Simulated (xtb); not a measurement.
**Geometry relaxation, with input and output: C2H6OSSi (part 1 of 3)**

The run: geometry relaxation of C2H6OSSi, SMILES C1OCS[SiH2]1. Method and program: GFN2-xTB (xtb 6.7.1).

The geometry comes from this level: GFN2-xTB.

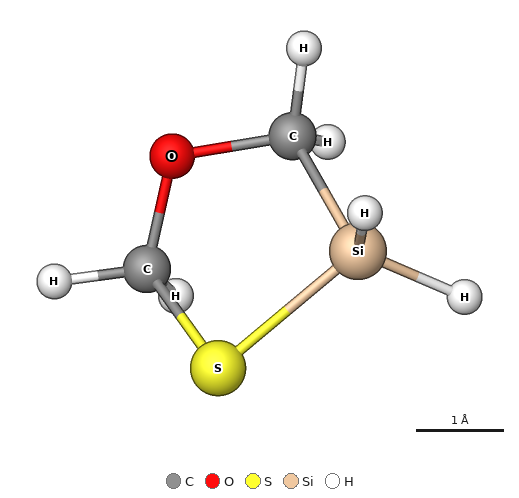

Figure 1. The input geometry (ball-and-stick view, seen at a tilt). Bond lengths as drawn: C–H 1.09 to 1.10 Å, C–O 1.37 to 1.42 Å, C–S 1.86 Å, C–Si 1.92 Å, H–Si 1.45 to 1.46 Å and S–Si 2.13 Å.

Input file (mol.xyz):
```
11
C2H6OSSi
C      0.11633     1.09434     0.06776
O      0.68051     0.30569     1.10044
C      0.01144    -0.88018     1.25842
S     -0.05547    -1.84229    -0.32993
Si    -0.03630    -0.04240    -1.47495
H      0.78733     1.93956    -0.07132
H     -0.86290     1.48022     0.38276
H     -1.03177    -0.74269     1.57095
H      0.54876    -1.48946     1.98295
H      1.14343     0.00742    -2.32286
H     -1.30136     0.16979    -2.16423
```

Run on 1 thread of Intel Xeon @ 2.50GHz (Skylake/Cascade Lake), 176 GiB of memory available, shared host.

Run as:
```bash
xtb mol.xyz --ohess vtight --parallel 1 | tee xtb.out
```

The program's output:
```
* xtb version 6.7.1
   ID    Z sym.   atoms
    1    6 C      1, 3
    2    8 O      2
    3   16 S      4
    4   14 Si     5
    5    1 H      6-11

           -------------------------------------------------
          |                Calculation Setup                |
           -------------------------------------------------

          program call               : xtb mol.xyz --ohess vtight --parallel 1
          coordinate file            : mol.xyz
          omp threads                :                     1

           -------------------------------------------------
          |                 G F N 2 - x T B                 |
           -------------------------------------------------

      * Hamiltonian:
        H0-scaling (s, p, d)           1.850000    2.230000    2.230000
        zeta-weighting                 0.500000
      * Dispersion:
        s8                             2.700000
        a1                             0.520000
        a2                             5.000000
        s9                             5.000000
      * Repulsion:
        kExp                           1.500000    1.000000
        rExp                           1.000000
      * Coulomb:
        alpha                          2.000000
        third order                    shell-resolved
        anisotropic                    true
        a3                             3.000000
        a5                             4.000000
        cn-shift                       1.200000
        cn-exp                         4.000000
        max-rad                        5.000000

          ...................................................
          :                      SETUP                      :
          :.................................................:
          :  # basis functions                  38          :
          :  # atomic orbitals                  36          :
          :  # shells                           18          :
          :  # electrons                        30          :
          :  max. iterations                   250          :
          :  Hamiltonian                  GFN2-xTB          :
          :  restarted?                      false          :
          :  GBSA solvation                  false          :
          :  PC potential                    false          :
          :  electronic temp.          300.0000000     K    :
          :  accuracy                    1.0000000          :
          :  -> integral cutoff          0.2500000E+02      :
          :  -> integral neglect         0.1000000E-07      :
          :  -> SCF convergence          0.1000000E-05 Eh   :
          :  -> wf. convergence          0.1000000E-03 e    :
          :  Broyden damping             0.4000000          :
          :  net charge                          0          :
          :  unpaired electrons                  0          :
          ...................................................

 iter      E             dE          RMSdq      gap      omega  full diag
   1    -16.4023037 -0.164023E+02  0.831E+00    5.23       0.0  T
   2    -16.5123319 -0.110028E+00  0.378E+00    3.84       1.0  T
   3    -16.5159369 -0.360494E-02  0.315E+00    4.47       1.0  T
   4    -16.5215595 -0.562267E-02  0.879E-01    4.10       1.0  T
   5    -16.5226216 -0.106208E-02  0.790E-01    4.27       1.0  T
   6    -16.5236085 -0.986834E-03  0.161E-01    4.24       1.0  T
   7    -16.5236696 -0.611781E-04  0.792E-02    4.22       1.0  T
   8    -16.5236737 -0.410057E-05  0.284E-02    4.22       1.1  T
   9    -16.5236744 -0.652310E-06  0.129E-02    4.22       2.3  T
  10    -16.5236744  0.109465E-07  0.752E-03    4.22       4.0  T
  11    -16.5236744 -0.705088E-07  0.200E-03    4.22      15.1  T
  12    -16.5236744 -0.914607E-09  0.580E-04    4.22      52.0  T
  13    -16.5236744 -0.709818E-09  0.240E-04    4.22     125.9  T

   *** convergence criteria satisfied after 13 iterations ***

         #    Occupation            Energy/Eh            Energy/eV
      -------------------------------------------------------------
         1        2.0000           -0.7698948             -20.9499
       ...           ...                  ...                  ...
         9        2.0000           -0.4923491             -13.3975
        10        2.0000           -0.4728787             -12.8677
        11        2.0000           -0.4585915             -12.4789
        12        2.0000           -0.4484062             -12.2018
        13        2.0000           -0.4222255             -11.4893
        14        2.0000           -0.4076339             -11.0923
        15        2.0000           -0.3766614             -10.2495 (HOMO)
        16                         -0.2215744              -6.0293 (LUMO)
        17                         -0.2147911              -5.8448
        18                         -0.1855562              -5.0492
        19                         -0.1744721              -4.7476
        20                         -0.0979689              -2.6659
       ...                                ...                  ...
        36                          0.6946171              18.9015
      -------------------------------------------------------------
                  HL-Gap            0.1550870 Eh            4.2201 eV
             Fermi-level           -0.2991179 Eh           -8.1394 eV

 SCC (total)                   0 d,  0 h,  0 min,  0.011 sec
 SCC setup                      ...        0 min,  0.000 sec (  0.851%)
 Dispersion                     ...        0 min,  0.000 sec (  0.509%)
 classical contributions        ...        0 min,  0.000 sec (  0.178%)
 integral evaluation            ...        0 min,  0.001 sec ( 13.802%)
 iterations                     ...        0 min,  0.006 sec ( 54.223%)
 molecular gradient             ...        0 min,  0.003 sec ( 29.235%)
 printout                       ...        0 min,  0.000 sec (  1.087%)

         :::::::::::::::::::::::::::::::::::::::::::::::::::::
         ::                     SUMMARY                     ::
         :::::::::::::::::::::::::::::::::::::::::::::::::::::
         :: total energy             -16.396747020547 Eh    ::
         :: gradient norm              0.000561835038 Eh/a0 ::
         :: HOMO-LUMO gap              4.220133104949 eV    ::
         ::.................................................::
         :: SCC energy               -16.523667624559 Eh    ::
         :: -> isotropic ES            0.036687424649 Eh    ::
         :: -> anisotropic ES          0.000273620273 Eh    ::
         :: -> anisotropic XC          0.001450117291 Eh    ::
         :: -> dispersion             -0.007821870807 Eh    ::
         :: repulsion energy           0.126920604012 Eh    ::
         :: add. restraining           0.000000000000 Eh    ::
         :: total charge               0.000000000000 e     ::
         :::::::::::::::::::::::::::::::::::::::::::::::::::::

      -----------------------------------------------------------
     |                   =====================                   |
     |                        A N C O P T                        |
     |                   =====================                   |
     |               Approximate Normal Coordinate               |
     |                Rational Function Optimizer                |
      -----------------------------------------------------------
      -----------------------------------------------------------
     |                   =====================                   |
     |                        A N C O P T                        |
     |                   =====================                   |
     |               Approximate Normal Coordinate               |
     |                Rational Function Optimizer                |
      -----------------------------------------------------------

          ...................................................
          :                      SETUP                      :
          :.................................................:
          :   optimization level         verytight          :
          :   max. optcycles                   220          :
          :   ANC micro-cycles                  20          :
          :   degrees of freedom                27          :
          :.................................................:
          :   RF solver                   davidson          :
          :   write xtbopt.log                true          :
          :   linear?                        false          :
          :   energy convergence         0.1000000E-06 Eh   :
          :   grad. convergence          0.2000000E-03 Eh/α :
          :   maxmium RF displ.          1.0000000          :
          :   Hlow (freq-cutoff)         0.1000000E-01      :
          :   Hmax (freq-cutoff)         5.0000000          :
          :   S6 in model hess.         20.0000000          :
          ...................................................

generating ANC from exact Hessian ...
Using Lindh-Hessian (1995)
 Shifting diagonal of input Hessian by    6.6894265443813439E-003
 Lowest  eigenvalues of input Hessian
    0.000000    0.000000    0.000000    0.000000    0.000000    0.000000
    0.010000    0.014669    0.017050    0.020644    0.024326    0.027077
    0.042134    0.049178    0.062921    0.077732    0.091083    0.097017
 Highest eigenvalues
    0.908953    0.947622    1.078575    1.125829    1.275877    1.581037

........................................................................
.............................. CYCLE    1 ..............................
........................................................................

 iter      E             dE          RMSdq      gap      omega  full diag
   1    -16.5236744 -0.165237E+02  0.813E-05    4.22       0.0  T
   2    -16.5236744 -0.992628E-11  0.388E-05    4.22     776.5  T
   3    -16.5236744 -0.446221E-11  0.315E-05    4.22     955.7  T
     SCC iter.                  ...        0 min,  0.002 sec
     gradient                   ...        0 min,  0.003 sec
 * total energy  :   -16.3967470 Eh     change       -0.4694911E-10 Eh
   gradient norm :     0.0005619 Eh/α   predicted     0.0000000E+00 (-100.00%)
   displ. norm   :     0.0166913 α      lambda       -0.2831780E-05
   maximum displ.:     0.0127497 α      in ANC's #1, #7, #5, ...

........................................................................
.............................. CYCLE    2 ..............................
........................................................................

 iter      E             dE          RMSdq      gap      omega  full diag
   1    -16.5237768 -0.165238E+02  0.303E-02    4.22       0.0  T
   2    -16.5237769 -0.633470E-07  0.213E-02    4.23       1.4  T
   3    -16.5237768  0.852136E-07  0.468E-03    4.22       6.4  T
   4    -16.5237769 -0.109737E-06  0.262E-03    4.23      11.5  T
   5    -16.5237769 -0.765378E-08  0.744E-04    4.23      40.5  T
   6    -16.5237769 -0.131018E-08  0.348E-04    4.23      86.7  T
     SCC iter.                  ...        0 min,  0.003 sec
     gradient                   ...        0 min,  0.003 sec
 * total energy  :   -16.3967472 Eh     change       -0.2226630E-06 Eh
   gradient norm :     0.0006459 Eh/α   predicted    -0.1415914E-05 ( 535.90%)
   displ. norm   :     0.0077082 α      lambda       -0.1957893E-05
   maximum displ.:     0.0046949 α      in ANC's #1, #7, #5, ...

........................................................................
.............................. CYCLE    3 ..............................
........................................................................

 iter      E             dE          RMSdq      gap      omega  full diag
   1    -16.5237208 -0.165237E+02  0.166E-02    4.22       0.0  T
   2    -16.5237208 -0.291613E-07  0.112E-02    4.22       2.7  T
   3    -16.5237208  0.352144E-07  0.329E-03    4.22       9.2  T
   4    -16.5237208 -0.446597E-07  0.168E-03    4.22      17.9  T
   5    -16.5237208 -0.227406E-08  0.552E-04    4.22      54.6  T
   6    -16.5237208 -0.468564E-09  0.252E-04    4.22     119.6  T
     SCC iter.                  ...        0 min,  0.003 sec
     gradient                   ...        0 min,  0.003 sec
 * total energy  :   -16.3967489 Eh     change       -0.1610606E-05 Eh
   gradient norm :     0.0001636 Eh/α   predicted    -0.9787220E-06 ( -39.23%)
   displ. norm   :     0.0085406 α      lambda       -0.4005368E-06
   maximum displ.:     0.0071302 α      in ANC's #1, #2, #3, ...

........................................................................
.............................. CYCLE    4 ..............................
........................................................................

 iter      E             dE          RMSdq      gap      omega  full diag
   1    -16.5236987 -0.165237E+02  0.113E-02    4.22       0.0  T
   2    -16.5236987 -0.167204E-07  0.671E-03    4.22       4.5  T
   3    -16.5236987 -0.167560E-08  0.209E-03    4.22      14.4  T
   4    -16.5236987  0.531994E-09  0.143E-03    4.22      21.1  T
   5    -16.5236987 -0.377827E-08  0.323E-04    4.22      93.3  T
   6    -16.5236987 -0.601794E-10  0.194E-04    4.22     155.4  T
     SCC iter.                  ...        0 min,  0.003 sec
     gradient                   ...        0 min,  0.003 sec
 * total energy  :   -16.3967491 Eh     change       -0.2442074E-06 Eh
   gradient norm :     0.0001624 Eh/α   predicted    -0.1997357E-06 ( -18.21%)
   displ. norm   :     0.0051565 α      lambda       -0.2107999E-06
   maximum displ.:     0.0046111 α      in ANC's #1, #3, #8, ...
```

Run time: the xtb run behind this (11 atoms in its input) took 0.65 s (wall time) on one thread of Intel Xeon Platinum 8259CL (Skylake/Cascade Lake). The machine was shared, so the time is rough.
